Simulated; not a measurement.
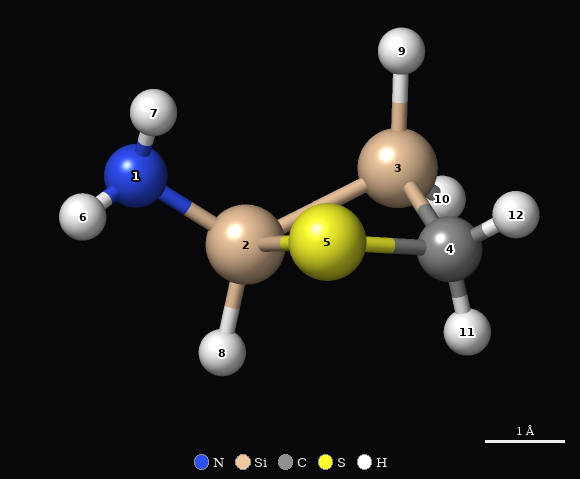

Starting structure of CH7NSSi2 (coarse preliminary run). Style: ball-and-stick. Shown from a free direction.

The start comes from a force field.

Level of theory: RKS PBE-D4/def2-SVP.

The input:
```yaml
crystal:
  periodic: [false, false, false]
  atoms:
    - {symbol: N, position_ang: [-0.310800, 0.893600, 2.187100]}
    - {symbol: Si, position_ang: [-0.499000, -0.194300, 0.924900]}
    - {symbol: Si, position_ang: [-0.672700, 0.443900, -1.219300]}
    - {symbol: C, position_ang: [0.861000, -0.805900, -1.386100]}
    - {symbol: S, position_ang: [1.530300, -0.499200, 0.271800]}
    - {symbol: H, position_ang: [-0.036400, 0.475300, 3.012600]}
    - {symbol: H, position_ang: [0.419300, 1.590100, 1.950100]}
    - {symbol: H, position_ang: [-1.042300, -1.451900, 1.379100]}
    - {symbol: H, position_ang: [-0.223500, 1.862700, -1.464600]}
    - {symbol: H, position_ang: [-1.862800, 0.046600, -1.935300]}
    - {symbol: H, position_ang: [0.432100, -1.848200, -1.493900]}
    - {symbol: H, position_ang: [1.481700, -0.567800, -2.192300]}
basis:
  gaussian: {orbitals: def2-SVP}
hamiltonian: {xc: pbe, dispersion: d4}
relax: {f_tol: 0.03, max_steps: 200}
```

Launched with:
```bash
dft run in.yaml --threads 4 --pin off --events-out ev --progress --plain --max-ram 10444MiB
```

What does the optimiser find from here?

Answer. After 6 accepted moves (7 points after the start) the energy has fallen by 84.6 kJ/mol. The largest force component goes from 3 to 0.026 eV/Å. The line search rejected the trial step at point 3 of the run, counted from 0. S5 moves most after the best rigid fit: 0.49 Å. By element the largest moves are S 0.49 Å, H 0.44 Å, Si 0.23 Å, C 0.18 Å, N 0.12 Å. Among the contacts that change: Si2–Si3 2.244 → 2.342 Å, C4–H12 1.045 → 1.109 Å, Si3–C4 1.985 → 1.922 Å, Si2–H8 1.443 → 1.506 Å. Among the angles between lasting bonds that change: N1–Si2–S5 102.4° → 118.7°, Si2–N1–H7 110.1° → 120.3°, Si2–Si3–H10 117.3° → 125.1°.

Step by step:

| step | E − E(0), kJ/mol | largest force component, eV/Å | note |
| --- | --- | --- | --- |
| 0 | 0.00 | 3.0196 |  |
| 1 | -69.82 | 1.0996 |  |
| 2 | -80.08 | 0.4465 |  |
| 3 | -76.02 | 1.0599 | rejected |
| 4 | -83.33 | 0.2530 |  |
| 5 | -84.48 | 0.1049 |  |
| 6 | -84.59 | 0.0472 |  |
| 7 | -84.65 | 0.0255 |  |

Final geometry:

```xyz
12

N    -0.2462    0.9579    2.2573
Si   -0.3051   -0.2662    1.0320
Si   -0.6529    0.3321   -1.2056
C     0.8330   -0.8329   -1.5645
S     1.5935   -0.9620    0.1328
H    -0.2641    0.6974    3.2462
H     0.2924    1.8138    2.1056
H    -1.1143   -1.3734    1.6546
H    -0.2438    1.7653   -1.4419
H    -1.9195    0.0744   -1.9879
H     0.5225   -1.8363   -1.9201
H     1.5813   -0.4251   -2.2744
```

After the run, drawn alike:

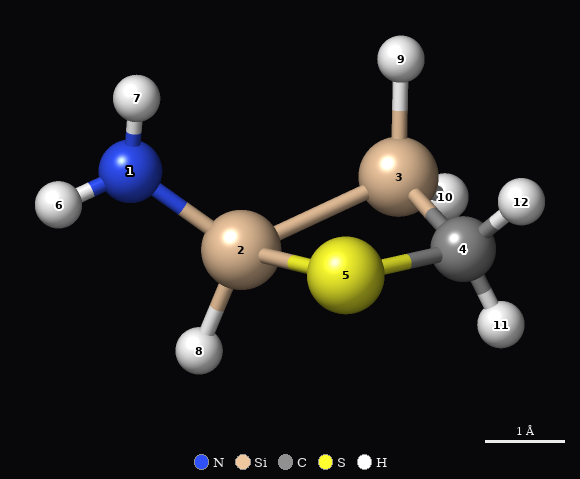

The run behind this (12 atoms in its input) took 11 s on 4 threads of Arm Neoverse V2. The host was shared, so the time is rough. The program was a development build.
